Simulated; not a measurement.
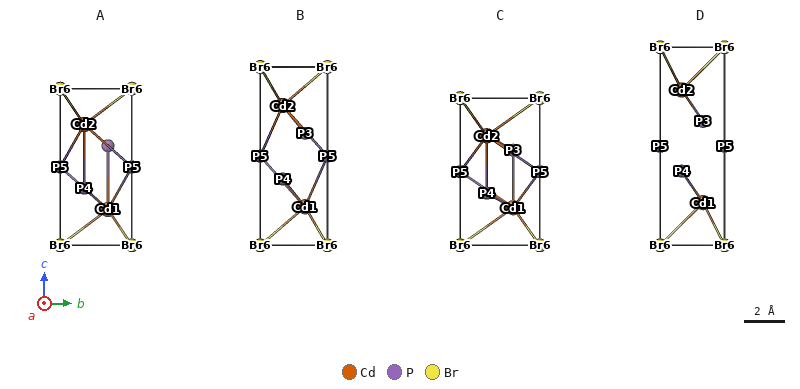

4 geometries from one relaxation of crystalline Cd₂P₃Br (built on the Li3LaBi2 type) (coarse preliminary run), in shuffled order. A ball-and-stick model of the cell of the calculation, seen along the a axis.

Case: Li3LaBi2 type (P-3m1, No. 164).

All numbers below come from DFT PBE, scalar-relativistic, plane waves, PAW. Settings: plane-wave cutoff 420 eV; k-point mesh 6 × 6 × 2; occupations gaussian; smearing width 0.1 eV; no spin polarisation; cell and atoms relaxed; force threshold 0.04 eV/Å; at most 70 steps.

Question: Order the frames from highest to lowest energy.

Answer: C, A, B, D. They are steps 0, 2, 5, 13, at +2.379 eV per cell of the calculation, +1.036 eV per cell of the calculation, +0.217 eV per cell of the calculation relative to the last. The energy falls by 2.379 eV per cell of the calculation in 11 accepted moves (13 points after the start). The largest force component goes from 0.21 to 0.0074 eV/Å. The pressure goes from −4.97 to 0.01 GPa. At 2 points the geometry stayed and the basis and grid were re-selected for the new cell (energy shift of 96.4 meV per cell of the calculation at most each time). The largest moves relative to the cell, 0.41 Å, are those of Cd1 and Cd2. Cd2 goes along +c. Largest moves by element: Cd 0.41 Å, P 0.21 Å. Br stays in place. The drawn cell changes as follows: a = b 4.671 → 3.778 Å (−19.1 %), c 7.495 → 10.085 Å (+34.6 %); the volume changes by −12.0 %. Among the contacts that change: Cd1–P3 2.925 → 4.134 Å, P3–P5 2.910 → 2.522 Å, Cd1–P5 3.260 → 3.604 Å, Cd1–Br6 3.309 → 3.079 Å. Bonds break, among them: Cd1–P3 (2.93 → 4.13 Å), Cd2–P4 (2.93 → 4.13 Å). Bond angles that change, for instance: Cd1–P4–Cd1 113.3° → 88.5°, P4–Cd1–P4 113.3° → 88.5°. The space group stays P-3m1 (No. 164). Cost: 79 s on 1 thread of Arm Neoverse V2, on a shared host, peak memory 0.41 GiB.

Limits of the set-up: the k-point mesh is coarse for a cell with partly filled bands.
